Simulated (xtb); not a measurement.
**Energy and gradient calculation of C2H6FGa**

The run: energy and gradient calculation of C2H6FGa. Method and program: GFN2-xTB (xtb 6.7.1).

The geometry comes from this level: PBE0-D4/def2-TZVP.

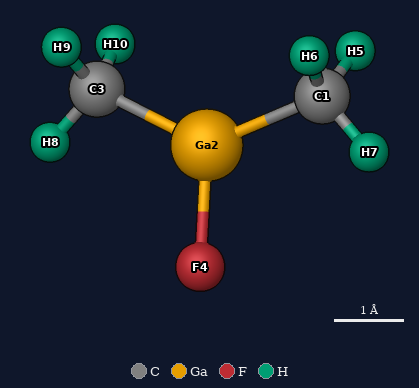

The structure as given in the input (ball-and-stick view, seen at a tilt; atoms are numbered from 1 in the order of the input). Sticks mark near contacts. Bond lengths as drawn: C–Ga 1.95 Å, C–H 1.09 Å and F–Ga 1.77 Å.

Input file (struc.xyz):
```
10
C2H6FGa
C     -0.83350000     1.37490000    -0.82190000
Ga    -0.05060000    -0.36160000    -0.38490000
C      0.89390000    -1.06720000     1.17370000
F     -0.22850000    -1.55180000    -1.68800000
H     -1.52590000     1.69780000    -0.04130000
H     -0.05180000     2.13460000    -0.90070000
H     -1.36550000     1.32000000    -1.77170000
H      1.08900000    -2.13190000     1.04590000
H      1.84660000    -0.54870000     1.30770000
H      0.30920000    -0.91700000     2.08400000
```

Run on 1 thread of Intel Xeon @ 2.90GHz (Ice Lake), 16 GiB of memory available, shared host.

Launched with:
```bash
xtb struc.xyz --json --grad --parallel 1 > struc.out 2> xtb.err
```

What the program printed:
```
* xtb version 6.7.1
   ID    Z sym.   atoms
    1    6 C      1, 3
    2   31 Ga     2
    3    9 F      4
    4    1 H      5-10

           -------------------------------------------------
          |                Calculation Setup                |
           -------------------------------------------------

          program call               : xtb struc.xyz --json --grad --parallel 1
          coordinate file            : struc.xyz
          omp threads                :                     1

           -------------------------------------------------
          |                 G F N 2 - x T B                 |
           -------------------------------------------------

      * Hamiltonian:
        H0-scaling (s, p, d)           1.850000    2.230000    2.230000
        zeta-weighting                 0.500000
      * Dispersion:
        s8                             2.700000
        a1                             0.520000
        a2                             5.000000
        s9                             5.000000
      * Repulsion:
        kExp                           1.500000    1.000000
        rExp                           1.000000
      * Coulomb:
        alpha                          2.000000
        third order                    shell-resolved
        anisotropic                    true
        a3                             3.000000
        a5                             4.000000
        cn-shift                       1.200000
        cn-exp                         4.000000
        max-rad                        5.000000

          ...................................................
          :                      SETUP                      :
          :.................................................:
          :  # basis functions                  28          :
          :  # atomic orbitals                  27          :
          :  # shells                           15          :
          :  # electrons                        24          :
          :  max. iterations                   250          :
          :  Hamiltonian                  GFN2-xTB          :
          :  restarted?                      false          :
          :  GBSA solvation                  false          :
          :  PC potential                    false          :
          :  electronic temp.          300.0000000     K    :
          :  accuracy                    1.0000000          :
          :  -> integral cutoff          0.2500000E+02      :
          :  -> integral neglect         0.1000000E-07      :
          :  -> SCF convergence          0.1000000E-05 Eh   :
          :  -> wf. convergence          0.1000000E-03 e    :
          :  Broyden damping             0.4000000          :
          :  net charge                          0          :
          :  unpaired electrons                  0          :
          ...................................................

 iter      E             dE          RMSdq      gap      omega  full diag
   1    -13.4110230 -0.134110E+02  0.111E+01    4.80       0.0  T
   2    -13.4276297 -0.166068E-01  0.698E+00    4.83       1.0  T
   3    -13.4260474  0.158231E-02  0.199E+00    4.57       1.0  T
   4    -13.4293226 -0.327521E-02  0.608E-01    4.71       1.0  T
   5    -13.4294358 -0.113114E-03  0.400E-01    4.73       1.0  T
   6    -13.4294947 -0.589776E-04  0.544E-02    4.75       1.0  T
   7    -13.4294955 -0.736727E-06  0.247E-02    4.76       1.3  T
   8    -13.4294971 -0.162388E-05  0.405E-03    4.75       7.8  T
   9    -13.4294971 -0.351470E-07  0.165E-03    4.75      19.1  T
  10    -13.4294971 -0.582016E-08  0.414E-04    4.75      76.5  T
  11    -13.4294971 -0.467727E-09  0.680E-05    4.75     465.2  T

   *** convergence criteria satisfied after 11 iterations ***

         #    Occupation            Energy/Eh            Energy/eV
      -------------------------------------------------------------
         1        2.0000           -0.7640282             -20.7903
       ...           ...                  ...                  ...
         6        2.0000           -0.4871516             -13.2561
         7        2.0000           -0.4867790             -13.2459
         8        2.0000           -0.4859074             -13.2222
         9        2.0000           -0.4583355             -12.4719
        10        2.0000           -0.4571778             -12.4404
        11        2.0000           -0.4455313             -12.1235
        12        2.0000           -0.4021805             -10.9439 (HOMO)
        13                         -0.2275659              -6.1924 (LUMO)
        14                         -0.1315363              -3.5793
        15                         -0.0018493              -0.0503
        16                          0.0173832               0.4730
        17                          0.0859006               2.3375
       ...                                ...                  ...
        27                          1.2049325              32.7879
      -------------------------------------------------------------
                  HL-Gap            0.1746146 Eh            4.7515 eV
             Fermi-level           -0.3148732 Eh           -8.5681 eV

 SCC (total)                   0 d,  0 h,  0 min,  0.004 sec
 SCC setup                      ...        0 min,  0.000 sec (  1.694%)
 Dispersion                     ...        0 min,  0.000 sec (  0.739%)
 classical contributions        ...        0 min,  0.000 sec (  0.344%)
 integral evaluation            ...        0 min,  0.001 sec ( 15.236%)
 iterations                     ...        0 min,  0.002 sec ( 50.984%)
 molecular gradient             ...        0 min,  0.001 sec ( 28.707%)
 printout                       ...        0 min,  0.000 sec (  2.134%)

         :::::::::::::::::::::::::::::::::::::::::::::::::::::
         ::                     SUMMARY                     ::
         :::::::::::::::::::::::::::::::::::::::::::::::::::::
         :: total energy             -13.310661887570 Eh    ::
         :: gradient norm              0.030099684458 Eh/a0 ::
         :: HOMO-LUMO gap              4.751505674726 eV    ::
         ::.................................................::
         :: SCC energy               -13.429491728650 Eh    ::
         :: -> isotropic ES            0.036248550079 Eh    ::
         :: -> anisotropic ES         -0.000053535820 Eh    ::
         :: -> anisotropic XC          0.003875222933 Eh    ::
         :: -> dispersion             -0.003881368758 Eh    ::
         :: repulsion energy           0.118829841081 Eh    ::
         :: add. restraining           0.000000000000 Eh    ::
         :: total charge              -0.000000000000 e     ::
         :::::::::::::::::::::::::::::::::::::::::::::::::::::

           -------------------------------------------------
          |                Property Printout                |
           -------------------------------------------------

    * Orbital Energies and Occupations

         #    Occupation            Energy/Eh            Energy/eV
      -------------------------------------------------------------
         1        2.0000           -0.7640282             -20.7903
         2        2.0000           -0.6062832             -16.4978
         3        2.0000           -0.5937512             -16.1568
         4        2.0000           -0.5340149             -14.5313
         5        2.0000           -0.4877189             -13.2715
         6        2.0000           -0.4871516             -13.2561
         7        2.0000           -0.4867790             -13.2459
         8        2.0000           -0.4859074             -13.2222
         9        2.0000           -0.4583355             -12.4719
        10        2.0000           -0.4571778             -12.4404
        11        2.0000           -0.4455313             -12.1235
        12        2.0000           -0.4021805             -10.9439 (HOMO)
        13                         -0.2275659              -6.1924 (LUMO)
        14                         -0.1315363              -3.5793
        15                         -0.0018493              -0.0503
        16                          0.0173832               0.4730
        17                          0.0859006               2.3375
        18                          0.0917822               2.4975
        19                          0.1565129               4.2589
        20                          0.1580073               4.2996
        21                          0.1885538               5.1308
        22                          0.2038347               5.5466
        23                          0.2255453               6.1374
       ...                                ...                  ...
        27                          1.2049325              32.7879
      -------------------------------------------------------------
                  HL-Gap            0.1746146 Eh            4.7515 eV
             Fermi-level           -0.3148732 Eh           -8.5681 eV

     #   Z          covCN         q      C6AA      α(0)
     1   6 C        3.639    -0.153    23.878     7.028
     2  31 Ga       2.426     0.134   215.343    32.909
     3   6 C        3.639    -0.153    23.878     7.028
     4   9 F        0.692    -0.298    12.315     4.143
     5   1 H        0.924     0.071     2.073     2.251
     6   1 H        0.924     0.072     2.064     2.247
     7   1 H        0.925     0.092     1.857     2.131
     8   1 H        0.925     0.092     1.857     2.131
     9   1 H        0.924     0.072     2.065     2.247
    10   1 H        0.924     0.071     2.072     2.251

 Mol. C6AA /au·bohr⁶  :       1276.020215
 Mol. C8AA /au·bohr⁸  :      61247.559097
 Mol. α(0) /au        :         64.366296

Wiberg/Mayer (AO) data.
largest (>0.10) Wiberg bond orders for each atom

 ---------------------------------------------------------------------------
     #   Z sym  total        # sym  WBO       # sym  WBO       # sym  WBO
 ---------------------------------------------------------------------------
     1   6 C    3.983 --     5 H    0.932     6 H    0.930     7 H    0.924
                             2 Ga   0.922     3 C    0.214
     2  31 Ga   3.326 --     4 F    1.112     1 C    0.922     3 C    0.922
     3   6 C    3.983 --    10 H    0.932     9 H    0.930     8 H    0.924
                             2 Ga   0.922     1 C    0.214
     4   9 F    1.235 --     2 Ga   1.112
     5   1 H    0.995 --     1 C    0.932
     6   1 H    0.995 --     1 C    0.930
     7   1 H    0.991 --     1 C    0.924
     8   1 H    0.991 --     3 C    0.924
     9   1 H    0.995 --     3 C    0.930
    10   1 H    0.995 --     3 C    0.932
 ---------------------------------------------------------------------------

Topologies differ in total number of bonds
Writing topology from bond orders to xtbtopo.mol

molecular dipole:
                 x           y           z       tot (Debye)
 q only:        0.131       0.873       0.956
   full:        0.159       1.024       1.115       3.870
molecular quadrupole (traceless):
                xx          xy          yy          xz          yz          zz
 q only:        2.042      -2.398      -0.235       0.952      -6.161      -1.806
  q+dip:        2.225      -2.814      -0.206       1.180      -7.027      -2.019
   full:        4.353      -1.356      -1.478      -0.646      -7.351      -2.875

           -------------------------------------------------
          | TOTAL ENERGY              -13.310661887570 Eh   |
          | GRADIENT NORM               0.030099684458 Eh/α |
          | HOMO-LUMO GAP               4.751505674726 eV   |
           -------------------------------------------------

------------------------------------------------------------------------
------------------------------------------------------------------------
 total:
 *  cpu-time:     0 d,  0 h,  0 min,  0.012 sec
 * ratio c/w:     1.000 speedup
 SCF:
 *  cpu-time:     0 d,  0 h,  0 min,  0.004 sec
 * ratio c/w:     1.000 speedup
```

Standard error:
```
normal termination of xtb
```

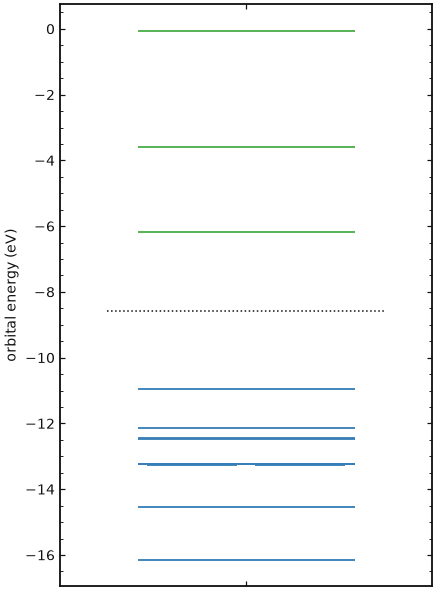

Orbital energies near the frontier; the dotted line parts filled from empty levels, and levels within 0.02 eV of each other stand side by side. Highest filled −10.94 eV, lowest empty −6.19 eV, 4.75 eV apart.

Key numbers:

- outcome: converged
- electrons treated: 24
- total energy: −13.310662 hartree
- dispersion energy: −0.003881 hartree
- basis functions: 28
- largest force: 0.931 eV/Å
- HOMO: −10.94 eV
- LUMO: −6.19 eV
- dipole moment: 3.87 D
- peak memory: 0.069 GiB
